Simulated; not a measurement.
GaP: single-point calculation

System: GaP (Fm-3m, 2 atoms in the cell).
Method: DFT, PBE, PAW with the program's default frozen-core files, scalar-relativistic, no spin polarisation.

Its volume is 0.78 times that of the source entry. It belongs to a series of runs on one base structure; here: volume scaled by 0.78, to set the pressure.

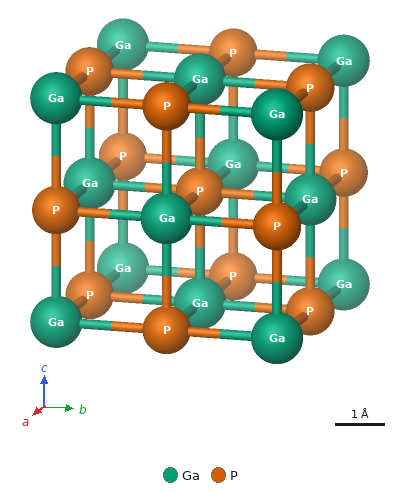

**Figure 1.** The structure (ball-and-stick view of the cell 4 times as large as that of the calculation, set on its symmetry axes, seen slightly off an axis). Near neighbours in the crystal (not all of them lie inside the picture): Ga has 6 P at 2.38 Å; P has 6 Ga at 2.38 Å.

## Input file
```yaml
crystal:
  lattice:
    - [0.0, 2.3752419394, 2.3752419394]
    - [2.3752419394, 0.0, 2.3752419394]
    - [2.3752419394, 2.3752419394, 0.0]
  atoms:
    - { symbol: Ga, position: [0.0, 0.0, 0.0] }
    - { symbol: P, position: [0.5, 0.5, 0.5] }
kpoints:
  mp_grid: { grid: [15, 15, 15] }
scf:
  occupations: { method: fermi_dirac, width: 0.1 }
hamiltonian:
  xc: pbe
  pseudopotentials: { kind: paw }
output:
  forces: true
  stress: true
  eigenvalues: true
```

Run on 1 thread of Intel Xeon (Granite Rapids), 64 GiB of memory available, shared host.

Command:
```bash
dft run input.yaml --threads 1 --pin off --max-ram 3584MiB --backend cpu --events-out ev --progress --plain --runs-dir out
```

## Output
```
Engine: dft, x86_64-unknown-linux-gnu
Pseudopotentials: kind: paw
Pseudopotential: Ga, paw, valence charge 13, recommended cutoff 420 eV (normal), Ga.paw
Pseudopotential: P, paw, valence charge 5, recommended cutoff 420 eV (normal), P.paw
Functional definition: PBE
  parameter kappa = 0.804
  parameter beta = 0.06672455060314922
  exchange = pbe_x(kappa = kappa, mu = beta*pi^2/3)
  correlation = pbe_c(beta = beta)
Crystal: 2 atoms, lattice volume = 26.801 Å³
Basis set: ecut = 420 eV, 531 PW (Γ), exchange–correlation on 48×48×48 points (8 copies of the dense FFT grid, shifted against one another)
Bands: 13, of which v1, the nominal top of the filled ones, is band 9 counted from 1 (8 counted from 0)
Symmetry: 48 space group operations
Space group: Fm-3m (ITA 225), of the structure as read, at distance tolerance 3.0e-5 Å
k-points: 120 of 3375
Non-local potential: Ga, projectors of the file, l = 0: 2, l = 1: 2, l = 2: 3, l = 3: 1
Non-local potential: P, projectors of the file, l = 0: 2, l = 1: 2, l = 2: 2
PAW form: soft (Blöchl's): semilocal exchange-correlation on the pseudo side does not see the compensation charge
PAW one-centre angular grid: Ga, 590 points (default); XC on 64 Gauss nodes
PAW one-centre angular grid: P, 110 points (default); XC on 64 Gauss nodes
Initial density: superposition of atomic densities (neutral atoms: chi_scale 0, normalization atom), corrected by the library's trained network
Initial wavefunctions: pseudopotential atomic-orbital guess
Functional: x = pbe(κ = 0.804, μ = 0.2195149727645171), c = pbe(β = 0.06672455060314922)
SCF iter   1: F=—  HF=-4538.043751 eV  |F-HF|=—  |Δ(HF+E_count)|=         —  Δρ=4.68e-3  dr2=3.08e-3  ethr=1.77e-3  ⟨swp⟩=5.8  Hψ=9651  notcnv=0
preconditioner: auto → none  [metal: Δε(μ)=0.030 eV  Ē_g=16.883 eV  σ=0.100 eV  W_gap=0.08  n_scr=8 (ndim 8)  ℏωp=30.4 eV  f_vac=0.000  D(μ)=0.86/eV (n_scr^D=8)  sad-step TF]
SCF iter   2: F=—  HF=-4538.043087 eV  |F-HF|=—  |Δ(HF+E_count)|=   6.64e-4  Δρ=2.88e-3  dr2=1.23e-3  ethr=1.71e-5  ⟨swp⟩=1.8  Hψ=2754  notcnv=0
SCF iter   3: F=—  HF=-4538.042810 eV  |F-HF|=—  |Δ(HF+E_count)|=   2.77e-4  Δρ=1.01e-3  dr2=1.08e-4  ethr=6.81e-6  ⟨swp⟩=2.2  Hψ=2587  notcnv=0
SCF iter   4: F=—  HF=-4538.042772 eV  |F-HF|=—  |Δ(HF+E_count)|=   3.80e-5  Δρ=2.56e-4  dr2=9.61e-6  ethr=5.97e-7  ⟨swp⟩=2.2  Hψ=2474  notcnv=0
SCF iter   5: F=—  HF=-4538.042772 eV  |F-HF|=—  |Δ(HF+E_count)|=   2.01e-7  Δρ=4.77e-5  dr2=3.14e-7  ethr=5.34e-8  ⟨swp⟩=2.0  Hψ=2023  notcnv=0
SCF iter   6: F=-4538.042772 eV  HF=-4538.042772 eV  |F-HF|=1.14e-8  |Δ(HF+E_count)|=   4.10e-7  Δρ=1.31e-5  dr2=2.09e-8  ethr=5.56e-10  ⟨swp⟩=5.9  Hψ=7599  notcnv=0
SCF 1 converged in 6 iterations: F = -4538.042772 eV  dr2 = 2.09e-8
  greatest PAW one-centre occupation: 0.994 electrons in one spin orbital (limit 2), on the Ga atom at site 0 (counted from 0), in its partial waves of l = 2
```

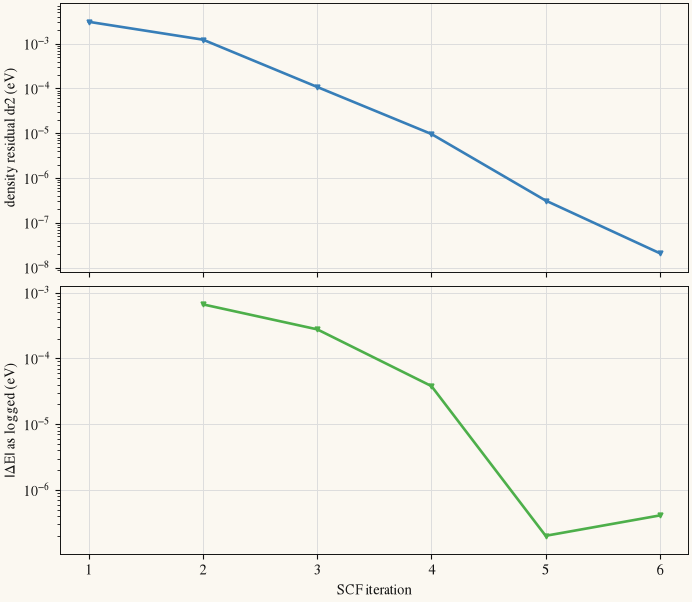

**Figure 2.** Convergence of the self-consistent field: density residual dr2 and size of the energy change against the SCF iteration. The residual falls at every step.

```
SCF converged after 6 iterations
Free energy (F): -4538.042772 eV
Harris-Foulkes:  -4538.042772 eV  (|F-HF|=1.14e-8)
Internal energy: -4538.015595 eV  (E = F + TS)
E sigma→0 (E₀):  -4538.029184 eV
Entropy (-TS):   -0.027177 eV (-13.589 meV/atom)
Fermi energy:    13.331546 eV
--- Per-component energies (eV) ---
  E_band       = 39.517547
  E_kinetic    = 194.791213
  E_local      = -1801.179520  (includes V_loc(G=0)·N_el)
  E_nonlocal   = 459.411240
  E_hartree    = 863.873761
  E_xc         = -134.869327
  E_vxc        = -124.508938  (∫ρ·V_xc dr)
  E_paw        = -2557.266772  (= ΣΔE_a)
  E_vpaw       = -416.737439  (= ΣTr[D̂ρ^β])
  E_aug_tail   = -0.000117  (compensation charges beyond the density's cutoff)
  E_ewald      = -1562.776074
  E_smearing   = -0.027177  (= −TS)
  E_closure    = -0.000000  (closes the sum)
  Σ components = -4538.042772   (vs F -4538.042772, Δ=0.00e0)
--- Forces (eV/Å), atoms counted from 1 ---
  atom   1  Ga    -0.00000000     0.00000000     0.00000000
  atom   2  P      0.00000000    -0.00000000    -0.00000000
  max |Σ_I F_I| component: 5.26e-31 eV/Å
--- Stress (GPa, compression-positive) ---
       38.263755      -0.000000       0.000000
        0.000000      38.263755       0.000000
        0.000000      -0.000000      38.263755
  P = ⅓ Tr σ = 38.2638 GPa (382.638 kbar)
--- Band table (eV; the first three rows and the last of 120) ---
  k-point 0: bands = ["-2.2746", "-1.8198", "-1.8198", "-1.7791", "-1.7791", "-1.7791", "13.2516", "13.2516", "13.2516", "17.6851", "20.1469", "20.1470", "20.1470"]
  k-point 1: bands = ["-2.1920", "-1.8225", "-1.8225", "-1.7797", "-1.7756", "-1.7756", "12.6085", "13.2370", "13.2370", "18.0592", "20.0184", "20.2584", "20.2584"]
  k-point 2: bands = ["-1.9554", "-1.8318", "-1.8318", "-1.7708", "-1.7641", "-1.7641", "11.2062", "13.2059", "13.2059", "18.3069", "20.1327", "20.1327", "20.2662"]
  k-point 119: bands = ["-2.1720", "-1.8347", "-1.7733", "-1.7504", "-1.6356", "3.6493", "6.2940", "6.9312", "7.7359", "16.5640", "18.6872", "20.5826", "21.4445"]
```

## Results in brief

```csv
quantity,value
outcome,converged
space group (tolerance 0.01 Å),Fm-3m (225)
electrons treated,18
free energy,−4538.0428 eV
Fermi energy,13.332 eV
pressure,38.26 GPa
largest force (length of the vector),under 0.001 eV/Å
wall time,1.3 s
peak memory,0.36 GiB
```

## Notes

The cell is under a pressure of 38 GPa at this level, so it is not at its equilibrium volume.
